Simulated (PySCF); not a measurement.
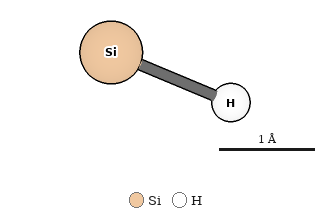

**Figure 1.** The structure as given in the input (ball-and-stick view, seen at an oblique angle). Bond lengths as drawn: H–Si 1.44 Å.

Single-point calculation, with input and output: SiH

- system: SiH, multiplicity 2
- method: UHF/jorge-dzp (PySCF 2.14.0)

The run did not end well.

### The input
```python
from pyscf import gto, scf

mol = gto.M(
    atom='Si 0 0 0; H 0 0 1.435',
    basis='jorge-dzp',
    charge=0,
    spin=1,
    symmetry=True,
    verbose=4,
)
mf = scf.UHF(mol)
mf = mf.newton()
mf.kernel()
mf.dip_moment()
print('orbital energies (hartree):', [e[max(0, n-3):n+3].round(4) for e, n in zip(mf.mo_energy, mol.nelec)])
```

Run on 1 CPU thread, shared host.

Launch command:
```bash
OMP_NUM_THREADS=1 python input.py
```

### What the program printed
```
PySCF version 2.14.0

[INPUT] verbose = 4
[INPUT] num. atoms = 2
[INPUT] num. electrons = 15
[INPUT] charge = 0
[INPUT] spin (= nelec alpha-beta = 2S) = 1
[INPUT] symmetry True subgroup None
[INPUT] Mole.unit = angstrom
[INPUT] Symbol           X                Y                Z      unit          X                Y                Z       unit  Magmom
[INPUT]  1 Si     0.000000000000   0.000000000000   0.000000000000 AA    0.000000000000   0.000000000000   0.000000000000 Bohr   0.0
[INPUT]  2 H      0.000000000000   0.000000000000   1.435000000000 AA    0.000000000000   0.000000000000   2.711756988751 Bohr   0.0

nuclear repulsion = 5.16270449678049
point group symmetry = Coov
symmetry origin: [0.        0.        0.1807838]
symmetry axis x: [1. 0. 0.]
symmetry axis y: [0. 1. 0.]
symmetry axis z: [0. 0. 1.]
num. orbitals of irrep A1 = 15
num. orbitals of irrep E1x = 6
num. orbitals of irrep E1y = 6
num. orbitals of irrep E2x = 1
num. orbitals of irrep E2y = 1
number of shells = 15
number of NR pGTOs = 51
number of NR cGTOs = 29
basis = jorge-dzp
ecp = {}
Freeze 0 electrons in irreps []
    15 free electrons in irreps A1 E1x E1y E2x E2y

******** <class 'pyscf.soscf.newton_ah.SecondOrderSymAdaptedUHF'> ********
method = SecondOrderSymAdaptedUHF
initial guess = minao
damping factor = 0
level_shift factor = 0
DIIS = <class 'pyscf.scf.diis.CDIIS'>
diis_start_cycle = 1
diis_space = 8
diis_damp = 0
SCF conv_tol = 1e-09
SCF conv_tol_grad = None
SCF max_cycles = 50
direct_scf = True
direct_scf_tol = 1e-13
number electrons alpha = 8  beta = 7
******** <class 'pyscf.scf.uhf_symm.SymAdaptedUHF'> Newton solver flags ********
SCF tol = 1e-09
conv_tol_grad = None
max. SCF cycles = 50
direct_scf = True
direct_scf_tol = 1e-13
max_cycle_inner = 12
max_stepsize = 0.05
ah_start_tol = 1e+09
ah_level_shift = 0
ah_conv_tol = 1e-12
ah_lindep = 1e-14
ah_start_cycle = 1
ah_max_cycle = 40
ah_grad_trust_region = 2.5
kf_interval = 4
kf_trust_region = 5
canonicalization = True
Set conv_tol_grad to 3.16228e-05
alpha HOMO (E1x) = -0.0631146453597085  LUMO (E1x) = -0.0631146453597085
beta  HOMO (A1) = -0.25302312045946  LUMO (E1x) = -0.0631146453597085

WARN: HOMO -0.0631146453597085 >= LUMO -0.0631146453597085

WARN: alpha-E1x HOMO -0.0631146453597085 > system LUMO -0.0631146453597085

WARN: alpha-E1y LUMO -0.0631146453597085 < system HOMO -0.0631146453597085

WARN: beta-E1x LUMO -0.0631146453597085 < system HOMO -0.0631146453597085

WARN: beta-E1y LUMO -0.0631146453597085 < system HOMO -0.0631146453597085

Initial guess E= -289.409455281997  |g|= 0.103825
macro= 0  E= -289.421223667435  delta_E= -0.0117684  |g|= 0.0313273  3 KF 10 JK
macro= 1  E= -289.421228095068  delta_E= -4.42763e-06  |g|= 0.0262078  2 KF 5 JK
macro= 2  E= -289.42122746859  delta_E= 6.26477e-07  |g|= 0.0266992  2 KF 5 JK
macro= 3  E= -289.421227959397  delta_E= -4.90807e-07  |g|= 0.0259403  2 KF 5 JK
macro= 4  E= -289.421227583665  delta_E= 3.75732e-07  |g|= 0.0265288  2 KF 5 JK
macro= 5  E= -289.421227527341  delta_E= 5.63239e-08  |g|= 0.0259792  2 KF 5 JK
macro= 6  E= -289.421210260544  delta_E= 1.72668e-05  |g|= 0.026382  2 KF 5 JK
macro= 7  E= -289.421227733506  delta_E= -1.7473e-05  |g|= 0.0282074  2 KF 5 JK
macro= 8  E= -289.421207817805  delta_E= 1.99157e-05  |g|= 0.0263414  2 KF 5 JK
macro= 9  E= -289.421227449942  delta_E= -1.96321e-05  |g|= 0.0285332  2 KF 5 JK
macro= 10  E= -289.42120626922  delta_E= 2.11807e-05  |g|= 0.0262872  2 KF 5 JK
macro= 11  E= -289.42122733965  delta_E= -2.10704e-05  |g|= 0.0287412  2 KF 5 JK
macro= 12  E= -289.421205981028  delta_E= 2.13586e-05  |g|= 0.0262667  2 KF 5 JK
macro= 13  E= -289.42122732047  delta_E= -2.13394e-05  |g|= 0.0287805  2 KF 5 JK
macro= 14  E= -289.421206070181  delta_E= 2.12503e-05  |g|= 0.0262602  2 KF 5 JK
macro= 15  E= -289.421227322582  delta_E= -2.12524e-05  |g|= 0.0287707  2 KF 5 JK
macro= 16  E= -289.421206159301  delta_E= 2.11633e-05  |g|= 0.0262579  2 KF 5 JK
macro= 17  E= -289.421227325417  delta_E= -2.11661e-05  |g|= 0.0287618  2 KF 5 JK
macro= 18  E= -289.421206205673  delta_E= 2.11197e-05  |g|= 0.0262569  2 KF 5 JK
macro= 19  E= -289.421227327266  delta_E= -2.11216e-05  |g|= 0.028759  2 KF 5 JK
macro= 20  E= -289.421206231208  delta_E= 2.10961e-05  |g|= 0.0262564  2 KF 5 JK
macro= 21  E= -289.421227328865  delta_E= -2.10977e-05  |g|= 0.0287591  2 KF 5 JK
macro= 22  E= -289.421206249308  delta_E= 2.10796e-05  |g|= 0.0262562  2 KF 5 JK
macro= 23  E= -289.421227330403  delta_E= -2.10811e-05  |g|= 0.0287599  2 KF 5 JK
macro= 24  E= -289.421206264514  delta_E= 2.10659e-05  |g|= 0.0262562  2 KF 5 JK
macro= 25  E= -289.421227331955  delta_E= -2.10674e-05  |g|= 0.0287606  2 KF 5 JK
macro= 26  E= -289.421206278398  delta_E= 2.10536e-05  |g|= 0.0262562  2 KF 5 JK
macro= 27  E= -289.421227333517  delta_E= -2.10551e-05  |g|= 0.0287611  2 KF 5 JK
macro= 28  E= -289.421206291562  delta_E= 2.1042e-05  |g|= 0.0262562  2 KF 5 JK
macro= 29  E= -289.421227335091  delta_E= -2.10435e-05  |g|= 0.0287613  2 KF 5 JK
macro= 30  E= -289.421206304313  delta_E= 2.10308e-05  |g|= 0.0262562  2 KF 5 JK
macro= 31  E= -289.421227336674  delta_E= -2.10324e-05  |g|= 0.0287612  2 KF 5 JK
macro= 32  E= -289.421206316814  delta_E= 2.10199e-05  |g|= 0.0262562  2 KF 5 JK
macro= 33  E= -289.421227338264  delta_E= -2.10214e-05  |g|= 0.0287609  2 KF 5 JK
macro= 34  E= -289.421206329165  delta_E= 2.10091e-05  |g|= 0.0262562  2 KF 5 JK
macro= 35  E= -289.42122733986  delta_E= -2.10107e-05  |g|= 0.0287604  2 KF 5 JK
macro= 36  E= -289.421206341422  delta_E= 2.09984e-05  |g|= 0.0262561  2 KF 5 JK
macro= 37  E= -289.421227341463  delta_E= -2.1e-05  |g|= 0.0287598  2 KF 5 JK
macro= 38  E= -289.421206353621  delta_E= 2.09878e-05  |g|= 0.026256  2 KF 5 JK
macro= 39  E= -289.42122734307  delta_E= -2.09894e-05  |g|= 0.028759  2 KF 5 JK
macro= 40  E= -289.421206365784  delta_E= 2.09773e-05  |g|= 0.0262559  2 KF 5 JK
macro= 41  E= -289.421227344682  delta_E= -2.09789e-05  |g|= 0.0287581  2 KF 5 JK
macro= 42  E= -289.421206377925  delta_E= 2.09668e-05  |g|= 0.0262557  2 KF 5 JK
macro= 43  E= -289.421227346297  delta_E= -2.09684e-05  |g|= 0.0287571  2 KF 5 JK
macro= 44  E= -289.421206390053  delta_E= 2.09562e-05  |g|= 0.0262555  2 KF 5 JK
macro= 45  E= -289.421227347916  delta_E= -2.09579e-05  |g|= 0.028756  2 KF 5 JK
macro= 46  E= -289.421206402175  delta_E= 2.09457e-05  |g|= 0.0262554  2 KF 5 JK
macro= 47  E= -289.421227349538  delta_E= -2.09474e-05  |g|= 0.0287549  2 KF 5 JK
macro= 48  E= -289.421206414296  delta_E= 2.09352e-05  |g|= 0.0262552  2 KF 5 JK
macro= 49  E= -289.421227351163  delta_E= -2.09369e-05  |g|= 0.0287538  2 KF 5 JK
Canonicalize SCF orbitals
macro X = 50  E=-289.421227351163  |g|= 0.0287538  total 102 KF 306 JK
SCF not converged.
SCF energy = -289.421227351163 after 50 cycles  <S^2> = 0.75865087  2S+1 = 2.0086322

WARN: Orbital degeneracy broken

Dipole moment(X, Y, Z, Debye):  0.00000,  0.00000,  0.51826
orbital energies (hartree): [array([-6.702e-01, -3.876e-01, -2.881e-01,  1.000e-04,  1.811e-01,
        3.249e-01]), array([-4.2264, -0.6189, -0.3619,  0.0242,  0.0607,  0.1978])]
```

### Outcome

- outcome: not converged
- SCF energy: −289.421227 hartree
- ⟨S²⟩: 0.759
- dipole moment: 0.52 D
- wall time: 1.6 s

### Diagnosis

The run did not converge. Its last values are not results. Notes on the run: Orbital degeneracy broken.

Hardware used: one thread of Intel Xeon Platinum 8375C. The machine was shared with other jobs.
